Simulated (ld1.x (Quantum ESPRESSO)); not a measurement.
# Pseudopotential generation for Pb: TM, PBE

Aim: build the potential from the settings below, then test how well it stands in for the atom: other configurations, scattering, ghost states and the plane-wave cutoff that it needs.

Method: ld1.x (Quantum ESPRESSO) 7.5, PBE, scalar-relativistic.

## Step 1: Settings

The settings as typed:

```
element                 : lead (Pb, Z = 82)
type                    : norm-conserving Troullier–Martins (Kleinman–Bylander form)
frozen core             : [Xe] 4f14
valence charge          : 14
reference configuration : 5d10 6s2 6p2
partial waves           : 6s (bound): rc 1.96 bohr; 6p (bound): rc 3.26 bohr; 5d (bound): rc 2.48 bohr
local potential         : all-electron potential smoothed inside 2.54 bohr (lloc = -1)
core correction         : a·sin(br)/r model core inside 1.05 bohr
```

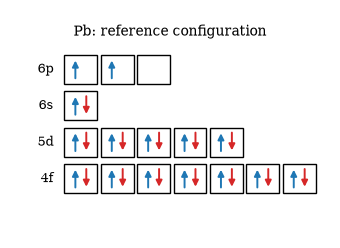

The outer shells as boxes. The arrows follow Hund's rule for the drawing; the calculation itself is spin-unpolarised.

An earlier all-electron run gives the scale for the radii.

All-electron outer shells of the reference configuration (PBE, scalar-relativistic, ld1.x):

```csv
shell,level (eV),outermost node (bohr),outermost maximum (bohr)
4f,-132.89,–,0.35
5p,-85.83,0.49,0.88
5d,-21.18,0.52,1.07
6s,-12.04,1.01,1.95
6p,-3.50,1.18,2.67
```

## Step 2: Generation

Input file Pb.in:

```
 &input
   title='Pb', zed=82., rel=1, dft='PBE', iswitch=3,
   config='[Xe] 4f14 5d10 6s2 6p2',
   nld=3, rlderiv=3.55, eminld=-4.0, emaxld=5.0, deld=0.02
 /
 &inputp
   pseudotype=2, tm=.true., lloc=-1, rcloc=2.54,
   nlcc=.true., rcore=1.05,
   file_pseudopw='Pb.UPF', file_wfcaegen='ae.wfc', file_wfcncgen='nc.wfc', file_beta='beta', file_chi='chi'
 /
3
6S  1  0   2.00   0.00  1.96  1.96  0.0
6P  2  1   2.00   0.00  3.26  3.26  0.0
5D  3  2  10.00   0.00  2.48  2.48  0.0
 &test
   configts(1)='5d10 6s2 6p2'
 /
```

Run with:

```bash
ld1.x < Pb.in > Pb.out
```

The output, Pb.out (without the banner and most projector matrices):

```text
     Program LD1 v.7.5
     --------------------------- All-electron run ----------------------------

     Pb
     scalar relativistic calculation

     atomic number is 82.00
     dft =PBE   lsd =0 sic =0 latt =0  beta=0.20 tr2=1.0E-14
     Exchange-correlation= PBE
                           (   1   4   3   4   0   0   0)
     mesh =1281 r(mesh) =  98.81810 a.u. xmin = -7.00 dx = 0.01250
     1 Ry =  13.60569312 eV, c = 137.03599908

     n l     nl                  e(Ry)          e(Ha)          e(eV)
     1 0     1S 1( 2.00)     -6478.0679     -3239.0339    -88138.6038
     2 0     2S 1( 2.00)     -1158.6573      -579.3286    -15764.3356
     2 1     2P 1( 6.00)      -993.6451      -496.8225    -13519.2297
     3 0     3S 1( 2.00)      -278.1385      -139.0693     -3784.2672
     3 1     3P 1( 6.00)      -230.8358      -115.4179     -3140.6813
     4 0     4S 1( 2.00)       -62.9731       -31.4865      -856.7923
     4 1     4P 1( 6.00)       -47.4752       -23.7376      -645.9325
     3 2     3D 1(10.00)      -182.6494       -91.3247     -2485.0723
     5 0     5S 1( 2.00)       -10.5956        -5.2978      -144.1611
     5 1     5P 1( 6.00)        -6.3087        -3.1544       -85.8346
     4 2     4D 1(10.00)       -29.5533       -14.7766      -402.0927
     4 3     4F 1(14.00)        -9.7674        -4.8837      -132.8923
     5 2     5D 1(10.00)        -1.5565        -0.7782       -21.1771
     6 0     6S 1( 2.00)        -0.8849        -0.4425       -12.0398
     6 1     6P 1( 2.00)        -0.2571        -0.1285        -3.4974

     final scf error:  3.7E-15 reached in  31 iterations

     Etot =  -41763.824751 Ry,  -20881.912375 Ha, -568225.783204 eV

     Ekin =   47222.243069 Ry,   23611.121535 Ha,  642491.347777 eV
     Encl = -104292.783425 Ry,  -52146.391713 Ha,-1418975.606225 eV
     Eh   =   16079.498780 Ry,    8039.749390 Ha,  218772.725967 eV
     Exc  =    -772.783175 Ry,    -386.391587 Ha,  -10514.250723 eV

     normalization and overlap integrals

     s(1S/1S) =  1.000000  <r> =   0.0160  <r2> =    0.0004  r(max) =   0.0099
     s(2S/2S) =  1.000000  <r> =   0.0676  <r2> =    0.0054  r(max) =   0.0575
     s(2P/2P) =  1.000000  <r> =   0.0614  <r2> =    0.0046  r(max) =   0.0476
     s(3S/3S) =  1.000000  <r> =   0.1745  <r2> =    0.0348  r(max) =   0.1601
     s(3P/3P) =  1.000000  <r> =   0.1765  <r2> =    0.0361  r(max) =   0.1622
     s(4S/4S) =  1.000000  <r> =   0.3842  <r2> =    0.1665  r(max) =   0.3609
     s(4P/4P) =  1.000000  <r> =   0.4100  <r2> =    0.1909  r(max) =   0.3842
     s(3D/3D) =  1.000000  <r> =   0.1599  <r2> =    0.0299  r(max) =   0.1311
     s(5S/5S) =  1.000000  <r> =   0.8534  <r2> =    0.8160  r(max) =   0.7932
     s(5P/5P) =  1.000000  <r> =   0.9771  <r2> =    1.0769  r(max) =   0.8766
     s(4D/4D) =  1.000000  <r> =   0.4310  <r2> =    0.2143  r(max) =   0.3890
     s(4F/4F) =  1.000000  <r> =   0.4539  <r2> =    0.2467  r(max) =   0.3520
     s(5D/5D) =  1.000000  <r> =   1.3050  <r2> =    1.9863  r(max) =   1.0707
     s(6S/6S) =  1.000000  <r> =   2.3105  <r2> =    6.0709  r(max) =   1.9509
     s(6P/6P) =  1.000000  <r> =   3.3779  <r2> =   13.3649  r(max) =   2.6665

     ------------------------ End of All-electron run ------------------------

     --------------------- Generating NC pseudopotential ---------------------

      Generating local potential from pseudized AE potential:
      Matching radius rcloc =   2.5400

      Local pseudo, rcloc= 2.568 Estimated cut-off energy=     3.78 Ry

      Computing core charge for nlcc:

       r > 1.06 : true rho core
       r < 1.06 : rho core = a sin(br)/r    a=  18.12  b=   2.43

      Integrated core pseudo-charge :  11.11

      Wfc   6S  rcut= 1.951  Using Troullier-Martins method

      Wfc   6P  rcut= 3.298  Using Troullier-Martins method

      Wfc   5D  rcut= 2.505  Using Troullier-Martins method

     ------------------- End of pseudopotential generation -------------------

     [... the all-electron block is printed once more ...]


     Computing logarithmic derivative in   3.53266
     Computing logarithmic derivative in   3.53266
     Computing the partial wave expansion
     R is outside the sphere for l=    0 j= 0.00
     R is outside the sphere for l=    1 j= 0.00
     R is outside the sphere for l=    2 j= 0.00

     ---------------------- Testing the pseudopotential ----------------------

     Pb
     scalar relativistic calculation

     atomic number is 82.00   valence charge is 14.00
     dft =PBE   lsd =0 sic =0 latt =0  beta=0.20 tr2=1.0E-14
     mesh =1281 r(mesh) =  98.81810 xmin = -7.00 dx = 0.01250

     n l     nl             e AE (Ry)        e PS (Ry)    De AE-PS (Ry)
     3 2     5D   1(10.00)       -1.55649       -1.55649        0.00000
     1 0     6S   1( 2.00)       -0.88491       -0.88492        0.00000
     2 1     6P   1( 2.00)       -0.25706       -0.25706        0.00000

     eps = 7.9E-16  iter =  6

     Etot =  -41763.824751 Ry,  -20881.912375 Ha, -568225.783204 eV
     Etotps =  -139.414592 Ry,     -69.707296 Ha,   -1896.832151 eV

     Ekin =      67.043317 Ry,      33.521658 Ha,     912.170790 eV
     Encl =    -230.986047 Ry,    -115.493024 Ha,   -3142.725273 eV
     Ehrt =     104.501763 Ry,      52.250881 Ha,    1421.818915 eV
     Ecxc =     -39.312113 Ry,     -19.656057 Ha,    -534.868550 eV
     (Ecc =     -19.785466 Ry,      -9.892733 Ha,    -269.194972 eV)
     Epseu=     -40.661510 Ry,     -20.330755 Ha,    -553.228034 eV

     ---------------------- End of pseudopotential test ----------------------
```

Run time: 1.8 s. Hardware: 1 thread of Neoverse-V1, shared host. This counts the later configuration tests of the new file too.

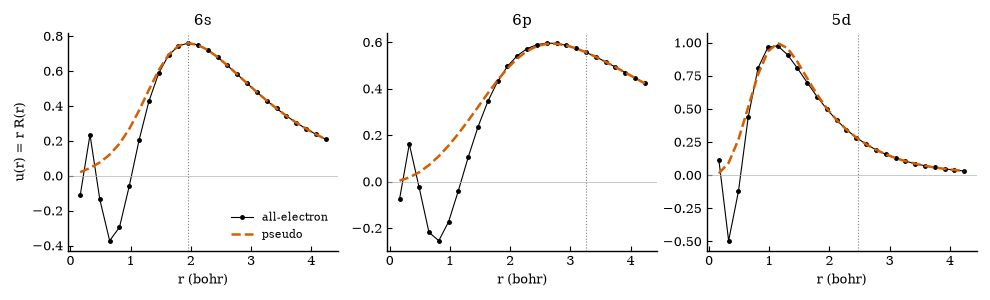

Bound waves of the atom and their pseudo partners (6s, 6p, 5d), with the matching radii dotted. The curves join 26 sampled radii, too few to resolve the innermost nodes.

## Step 3: Transferability test

Input file Pb.test.in:

```
 &input
   title='Pb', zed=82., rel=1, dft='PBE', iswitch=2,
   config='[Xe] 4f14 5d10 6s2 6p2'
 /
 &test
   file_pseudo='Pb.UPF', nconf=8,
   configts(1)='5d10 6s2 6p2',
   configts(2)='5d10 6s2 6p1',
   configts(3)='5d10 6s2 6p0',
   configts(4)='5d10 6s1 6p0',
   configts(5)='5d10 6s2 6p1.5',
   configts(6)='5d9 6s2 6p3',
   configts(7)='5d9 6s2 6p2',
   configts(8)='5d10 6s1 6p3'
 /
```

Run with:

```bash
ld1.x < Pb.test.in > Pb.test.out
```

Pb.test.out, the pseudopotential blocks:

```text
     ---------------------- Testing the pseudopotential ----------------------

     Pb
     scalar relativistic calculation

     atomic number is 82.00   valence charge is 14.00
     dft =PBE   lsd =0 sic =0 latt =0  beta=0.20 tr2=1.0E-14
     mesh =1281 r(mesh) =  98.81810 xmin = -7.00 dx = 0.01250

     n l     nl             e AE (Ry)        e PS (Ry)    De AE-PS (Ry)
     3 2     5D   1(10.00)       -1.55649       -1.55649        0.00000
     1 0     6S   1( 2.00)       -0.88491       -0.88492        0.00000
     2 1     6P   1( 2.00)       -0.25706       -0.25706        0.00000

     eps = 2.0E-16  iter =  6

     Etot =  -41763.824751 Ry,  -20881.912375 Ha, -568225.783202 eV
     Etotps =  -139.414592 Ry,     -69.707296 Ha,   -1896.832156 eV

     Ekin =      67.043317 Ry,      33.521658 Ha,     912.170790 eV
     Encl =    -230.986048 Ry,    -115.493024 Ha,   -3142.725280 eV
     Ehrt =     104.501763 Ry,      52.250882 Ha,    1421.818920 eV
     Ecxc =     -39.312113 Ry,     -19.656057 Ha,    -534.868550 eV
     (Ecc =     -19.785466 Ry,      -9.892733 Ha,    -269.194972 eV)
     Epseu=     -40.661511 Ry,     -20.330755 Ha,    -553.228037 eV

     ---------------------- End of pseudopotential test ----------------------

     ---------------------- Testing the pseudopotential ----------------------

     Pb
     scalar relativistic calculation

     atomic number is 82.00   valence charge is 14.00
     dft =PBE   lsd =0 sic =0 latt =0  beta=0.20 tr2=1.0E-14
     mesh =1281 r(mesh) =  98.81810 xmin = -7.00 dx = 0.01250

     n l     nl             e AE (Ry)        e PS (Ry)    De AE-PS (Ry)
     3 2     5D   1(10.00)       -2.12059       -2.11902       -0.00157
     1 0     6S   1( 2.00)       -1.41319       -1.41321        0.00002
     2 1     6P   1( 1.00)       -0.72442       -0.72473        0.00032

     eps = 3.2E-15  iter =  8

     Etot =  -41763.341467 Ry,  -20881.670733 Ha, -568219.207784 eV
     Etotps =  -138.931045 Ry,     -69.465523 Ha,   -1890.253169 eV
     dEtot_ae =       0.483284 Ry
     dEtot_ps =       0.483547 Ry,   Delta E=      -0.000262 Ry

     Ekin =      66.943580 Ry,      33.471790 Ha,     910.813801 eV
     Encl =    -223.056930 Ry,    -111.528465 Ha,   -3034.844143 eV
     Ehrt =      97.000501 Ry,      48.500250 Ha,    1319.759048 eV
     Ecxc =     -38.931972 Ry,     -19.465986 Ha,    -529.696465 eV
     (Ecc =     -19.785466 Ry,      -9.892733 Ha,    -269.194972 eV)
     Epseu=     -40.886224 Ry,     -20.443112 Ha,    -556.285410 eV

     ---------------------- End of pseudopotential test ----------------------

     ---------------------- Testing the pseudopotential ----------------------

     Pb
     scalar relativistic calculation

     atomic number is 82.00   valence charge is 14.00
     dft =PBE   lsd =0 sic =0 latt =0  beta=0.20 tr2=1.0E-14
     mesh =1281 r(mesh) =  98.81810 xmin = -7.00 dx = 0.01250

     n l     nl             e AE (Ry)        e PS (Ry)    De AE-PS (Ry)
     3 2     5D   1(10.00)       -2.78165       -2.78146       -0.00019
     1 0     6S   1( 2.00)       -2.01698       -2.01966        0.00267
     2 1     6P   1( 0.00)       -1.26226       -1.26595        0.00368

     eps = 7.7E-15  iter = 13

     Etot =  -41762.353306 Ry,  -20881.176653 Ha, -568205.763176 eV
     Etotps =  -137.940833 Ry,     -68.970416 Ha,   -1876.780642 eV
     dEtot_ae =       1.471445 Ry
     dEtot_ps =       1.473759 Ry,   Delta E=      -0.002314 Ry

     Ekin =      66.838364 Ry,      33.419182 Ha,     909.382267 eV
     Encl =    -213.672125 Ry,    -106.836063 Ha,   -2907.157366 eV
     Ehrt =      88.751040 Ry,      44.375520 Ha,    1207.519409 eV
     Ecxc =     -38.481485 Ry,     -19.240743 Ha,    -523.567282 eV
     (Ecc =     -19.785466 Ry,      -9.892733 Ha,    -269.194972 eV)
     Epseu=     -41.376626 Ry,     -20.688313 Ha,    -562.957669 eV

     ---------------------- End of pseudopotential test ----------------------

     ---------------------- Testing the pseudopotential ----------------------

     Pb
     scalar relativistic calculation

     atomic number is 82.00   valence charge is 14.00
     dft =PBE   lsd =0 sic =0 latt =0  beta=0.20 tr2=1.0E-14
     mesh =1281 r(mesh) =  98.81810 xmin = -7.00 dx = 0.01250

     n l     nl             e AE (Ry)        e PS (Ry)    De AE-PS (Ry)
     3 2     5D   1(10.00)       -3.63340       -3.63408        0.00068
     1 0     6S   1( 1.00)       -2.75538       -2.76156        0.00618  !
     2 1     6P   1( 0.00)       -1.91770       -1.92942        0.01172  !

     eps = 1.6E-15  iter =  7

     Etot =  -41759.971226 Ry,  -20879.985613 Ha, -568173.353323 eV
     Etotps =  -135.553647 Ry,     -67.776824 Ha,   -1844.301327 eV
     dEtot_ae =       3.853525 Ry
     dEtot_ps =       3.860945 Ry,   Delta E=      -0.007420 Ry

     Ekin =      67.276993 Ry,      33.638496 Ha,     915.350117 eV
     Encl =    -201.477554 Ry,    -100.738777 Ha,   -2741.241768 eV
     Ehrt =      78.895134 Ry,      39.447567 Ha,    1073.422984 eV
     Ecxc =     -37.791012 Ry,     -18.895506 Ha,    -514.172910 eV
     (Ecc =     -19.785466 Ry,      -9.892733 Ha,    -269.194972 eV)
     Epseu=     -42.457209 Ry,     -21.228604 Ha,    -577.659751 eV

     ---------------------- End of pseudopotential test ----------------------

     ---------------------- Testing the pseudopotential ----------------------

     Pb
     scalar relativistic calculation

     atomic number is 82.00   valence charge is 14.00
     dft =PBE   lsd =0 sic =0 latt =0  beta=0.20 tr2=1.0E-14
     mesh =1281 r(mesh) =  98.81810 xmin = -7.00 dx = 0.01250

     n l     nl             e AE (Ry)        e PS (Ry)    De AE-PS (Ry)
     3 2     5D   1(10.00)       -1.82380       -1.82292       -0.00088
     1 0     6S   1( 2.00)       -1.13725       -1.13711       -0.00013
     2 1     6P   1( 1.50)       -0.47991       -0.47990       -0.00001

     eps = 5.3E-15  iter =  6

     Etot =  -41763.641607 Ry,  -20881.820804 Ha, -568223.291409 eV
     Etotps =  -139.231384 Ry,     -69.615692 Ha,   -1894.339483 eV
     dEtot_ae =       0.183143 Ry
     dEtot_ps =       0.183208 Ry,   Delta E=      -0.000065 Ry

     Ekin =      66.996144 Ry,      33.498072 Ha,     911.528971 eV
     Encl =    -227.235731 Ry,    -113.617866 Ha,   -3091.699628 eV
     Ehrt =     100.885334 Ry,      50.442667 Ha,    1372.614899 eV
     Ecxc =     -39.133170 Ry,     -19.566585 Ha,    -532.433899 eV
     (Ecc =     -19.785466 Ry,      -9.892733 Ha,    -269.194972 eV)
     Epseu=     -40.743961 Ry,     -20.371980 Ha,    -554.349826 eV

     ---------------------- End of pseudopotential test ----------------------

     ---------------------- Testing the pseudopotential ----------------------

     Pb
     scalar relativistic calculation

     atomic number is 82.00   valence charge is 14.00
     dft =PBE   lsd =0 sic =0 latt =0  beta=0.20 tr2=1.0E-14
     mesh =1281 r(mesh) =  98.81810 xmin = -7.00 dx = 0.01250

     n l     nl             e AE (Ry)        e PS (Ry)    De AE-PS (Ry)
     3 2     5D   1( 9.00)       -1.87524       -1.87406       -0.00118
     1 0     6S   1( 2.00)       -1.03271       -1.02716       -0.00556  !
     2 1     6P   1( 3.00)       -0.33386       -0.33168       -0.00218

     eps = 1.8E-16  iter = 14

     Etot =  -41762.404379 Ry,  -20881.202189 Ha, -568206.458058 eV
     Etotps =  -137.992498 Ry,     -68.996249 Ha,   -1877.483579 eV
     dEtot_ae =       1.420372 Ry
     dEtot_ps =       1.422094 Ry,   Delta E=      -0.001722 Ry

     Ekin =      63.414960 Ry,      31.707480 Ha,     862.804490 eV
     Encl =    -226.538406 Ry,    -113.269203 Ha,   -3082.212029 eV
     Ehrt =     100.935926 Ry,      50.467963 Ha,    1373.303237 eV
     Ecxc =     -38.629560 Ry,     -19.314780 Ha,    -525.581943 eV
     (Ecc =     -19.785466 Ry,      -9.892733 Ha,    -269.194972 eV)
     Epseu=     -37.175418 Ry,     -18.587709 Ha,    -505.797335 eV

     ---------------------- End of pseudopotential test ----------------------

     ---------------------- Testing the pseudopotential ----------------------

     Pb
     scalar relativistic calculation

     atomic number is 82.00   valence charge is 14.00
     dft =PBE   lsd =0 sic =0 latt =0  beta=0.20 tr2=1.0E-14
     mesh =1281 r(mesh) =  98.81810 xmin = -7.00 dx = 0.01250

     n l     nl             e AE (Ry)        e PS (Ry)    De AE-PS (Ry)
     3 2     5D   1( 9.00)       -2.46197       -2.45712       -0.00485
     1 0     6S   1( 2.00)       -1.58464       -1.57753       -0.00710  !
     2 1     6P   1( 2.00)       -0.83129       -0.82882       -0.00247

     eps = 6.8E-15  iter = 17

     Etot =  -41761.828340 Ry,  -20880.914170 Ha, -568198.620652 eV
     Etotps =  -137.418716 Ry,     -68.709358 Ha,   -1869.676876 eV
     dEtot_ae =       1.996411 Ry
     dEtot_ps =       1.995876 Ry,   Delta E=       0.000534 Ry

     Ekin =      63.268905 Ry,      31.634452 Ha,     860.817304 eV
     Encl =    -218.330141 Ry,    -109.165071 Ha,   -2970.532903 eV
     Ehrt =      93.211223 Ry,      46.605611 Ha,    1268.203293 eV
     Ecxc =     -38.200622 Ry,     -19.100311 Ha,    -519.745935 eV
     (Ecc =     -19.785466 Ry,      -9.892733 Ha,    -269.194972 eV)
     Epseu=     -37.368080 Ry,     -18.684040 Ha,    -508.418635 eV

     ---------------------- End of pseudopotential test ----------------------

     ---------------------- Testing the pseudopotential ----------------------

     Pb
     scalar relativistic calculation

     atomic number is 82.00   valence charge is 14.00
     dft =PBE   lsd =0 sic =0 latt =0  beta=0.20 tr2=1.0E-14
     mesh =1281 r(mesh) =  98.81810 xmin = -7.00 dx = 0.01250

     n l     nl             e AE (Ry)        e PS (Ry)    De AE-PS (Ry)
     3 2     5D   1(10.00)       -1.68117       -1.67848       -0.00269
     1 0     6S   1( 1.00)       -0.96606       -0.96468       -0.00138
     2 1     6P   1( 3.00)       -0.31000       -0.30963       -0.00037

     eps = 2.8E-15  iter = 11

     Etot =  -41763.182638 Ry,  -20881.591319 Ha, -568217.046807 eV
     Etotps =  -138.772795 Ry,     -69.386397 Ha,   -1888.100056 eV
     dEtot_ae =       0.642113 Ry
     dEtot_ps =       0.641797 Ry,   Delta E=       0.000316 Ry

     Ekin =      67.595999 Ry,      33.797999 Ha,     919.690413 eV
     Encl =    -229.170949 Ry,    -114.585475 Ha,   -3118.029606 eV
     Ehrt =     102.976927 Ry,      51.488463 Ha,    1401.072464 eV
     Ecxc =     -39.151815 Ry,     -19.575908 Ha,    -532.687586 eV
     (Ecc =     -19.785466 Ry,      -9.892733 Ha,    -269.194972 eV)
     Epseu=     -41.022955 Ry,     -20.511478 Ha,    -558.145742 eV

     ---------------------- End of pseudopotential test ----------------------
```

Energies count from the reference configuration 5d10 6s2 6p2; the error is all-electron less pseudo.

```csv
valence configuration,charge,ΔE all-electron (eV),error AE − PS (meV)
5d10 6s2 6p1,+1,6.575,-3.6
5d10 6s2 6p0,+2,20.020,-31
5d10 6s1 6p0,+3,52.430,-101
5d10 6s2 6p1.5,+0.5,2.492,-0.9
5d9 6s2 6p3,0,19.325,-23
5d9 6s2 6p2,+1,27.163,+7.3
5d10 6s1 6p3,0,8.736,+4.3
```

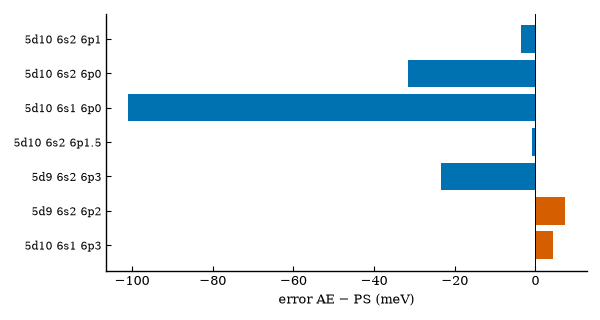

Error of the potential in each test configuration.

## Step 4: Scattering by logarithmic derivatives

Taken from the files of the generation run. The phase is arctan(r·u′/u) with u = r·R, unwrapped, with energies in Ry. A pole is an energy at which the radial function vanishes at the test radius. The pseudo phase is shifted by a multiple of π to meet the all-electron one at the reference energy. Levels narrower than the energy grid can be missing from the poles. The last column is the largest difference on the grid between −1 and +1 Ry.

```tsv
channel	radius (bohr)	reference (Ry)	poles AE	poles PS	window around the reference with phases within 0.05 rad (Ry)	largest difference near zero (rad)
s	3.53	-0.88	-0.62, 3.47	-0.62, 2.75, 4.33	below 0.8	0.040
p	3.53	-0.26	0.43, 4.80	0.41, 3.02	below 1.2	0.015
d	3.53	-1.56	-1.54, 2.06	-1.54, 2.27	below 0.3	0.163
```

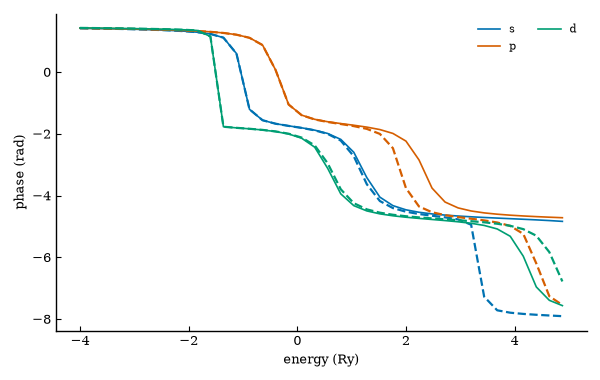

All-electron (solid) and pseudo (dashed) phases against energy.

## Step 5: Cutoff and ghost test in a Bessel basis

This step uses the generator's waves and projectors in a separate script. Basis: spherical Bessel functions vanishing at 20 bohr, q² up to the cutoff; potential fixed at the reference.

All-electron valence levels (Ry): 6s -0.8849, 6p -0.2571, 5d -1.5565. The lowest levels of each channel (Ry) by cutoff; the last column sums, over occupied levels, occupation times the distance from the level at 400 Ry. A positive value at high cutoff is not a bound level.

```tsv
cutoff (Ry)	s #1	p #1	d #1	f #1	Σ f·Δε (mRy)
8	-0.8622	-0.2564	-0.1295	0.1025	14316.5
15	-0.8767	-0.2570	-0.7832	0.1025	7749.4
25	-0.8830	-0.2571	-1.4404	0.1025	1164.8
40	-0.8846	-0.2571	-1.5557	0.1025	8.5
45	-0.8847	-0.2571	-1.5562	0.1025	3.3
60	-0.8849	-0.2571	-1.5563	0.1025	1.6
70	-0.8849	-0.2571	-1.5564	0.1025	0.6
90	-0.8849	-0.2571	-1.5565	0.1025	0.0
400	-0.8849	-0.2571	-1.5565	0.1025	0.0
```

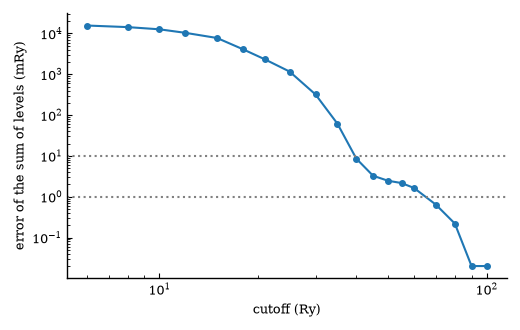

Occupation-weighted error of the valence levels against the cutoff; the dotted lines mark 10 and 1 mRy.

The sum stays within 10 mRy from 40 Ry and within 1 mRy from 70 Ry. The sum leaves out empty levels, which can need more. Ghost test: no level below the all-electron spectrum of its channel (s, p, d, f tested).

## Step 6: Results

| quantity | value |
| --- | --- |
| cutoffs for 10 and 1 mRy, occupied levels | 40 Ry and 70 Ry |
| bound ghosts | none found |
| largest test error (AE − PS) | -101 meV, for 5d10 6s1 6p0 |
| largest phase difference near zero energy, channels read | 0.163 rad |

What this shows: By total energies transferability is fair for so large an energy: the largest error is 101 meV on 52.4 eV, for 5d10 6s1 6p0. That test lies far up in energy; among those under 40 eV, nearer to bonding, the largest error is 31 meV. By its cutoff, 40 Ry for the looser tolerance, it is of middling hardness. The slowest occupied level is 5d: taken alone it needs 40 Ry to come within 1 mRy, against 30 Ry for 6s. The Bessel-basis test finds no level below the valence levels. Near zero energy the largest phase difference among the channels read is 0.16 rad, in the d channel. All of this concerns the isolated atom, not yet a solid.
